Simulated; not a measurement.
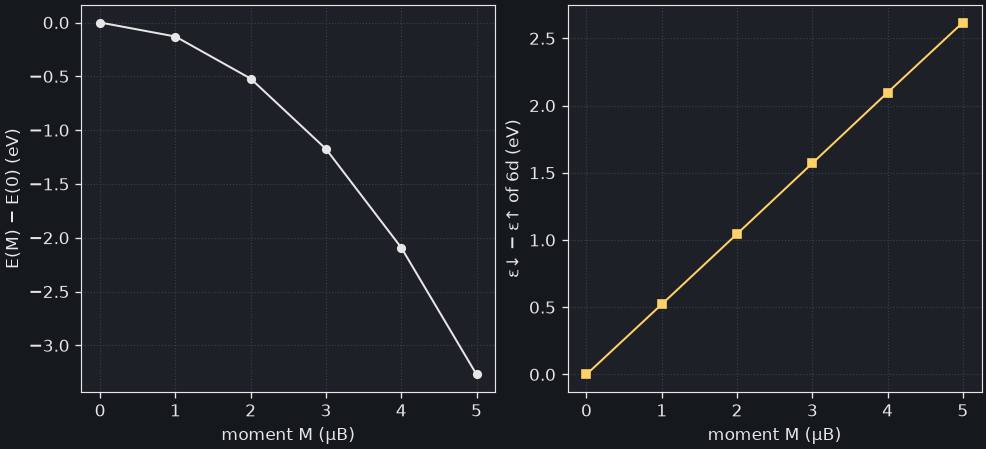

For Bh in [Rn] 5f14 6d5 7s2, the spin moment of the 6d shell is fixed at a series of values. Level of theory: scalar-relativistic Kohn-Sham, PBE, spin-polarised, spherical densities, finite nucleus. Computed with the in-house radial solver. The plot shows the energy and the exchange splitting.

What is the spin-polarisation energy, and which exchange integral follows?

Answer. The energy falls with the moment, to −3.27 eV at M = 5 μB, the largest moment run, in line with Hund's first rule (at fractional spins the functional's fractional-spin error adds to the fall). A fit E = −I M²/4 gives an exchange integral I of about 0.52 eV, and the exchange splitting grows nearly in proportion to M, to 2.62 eV (0.52 eV per μB).

Timing: 6 timed runs behind this took 0.4 to 0.41 s of wall time each (median 0.4 s), on one thread (processor not recorded).
